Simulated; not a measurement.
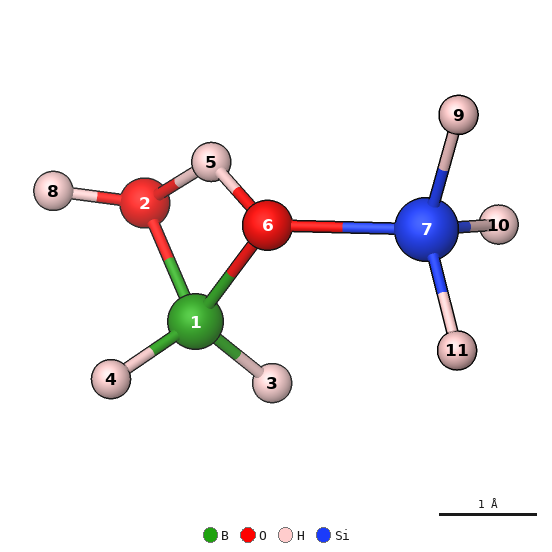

Orthographic view with a scale bar. Computed geometry: PBE0-D4/def2-TZVP saddle-point search.

Give an XYZ file in the frame of the picture: x to the right, y up, z towards the viewer, origin at the mean of the atomic positions.

```xyz
11
BH7O2Si
B   -0.89  -0.71  -0.45
O   -1.41   0.52  -1.23
H   -0.10  -1.34  -1.09
H   -1.76  -1.30   0.12
H   -0.73   0.94  -0.28
O   -0.14   0.29   0.53
Si   1.50   0.24   0.81
H   -2.36   0.64  -1.10
H    1.83   1.43   1.64
H    2.24   0.30  -0.48
H    1.81  -1.01   1.53
```

The calculation behind this (11 atoms in its input) needed 3.3 s of wall time on 4 threads of Intel Xeon Platinum 8488C. The host was shared, and the program was a development build.
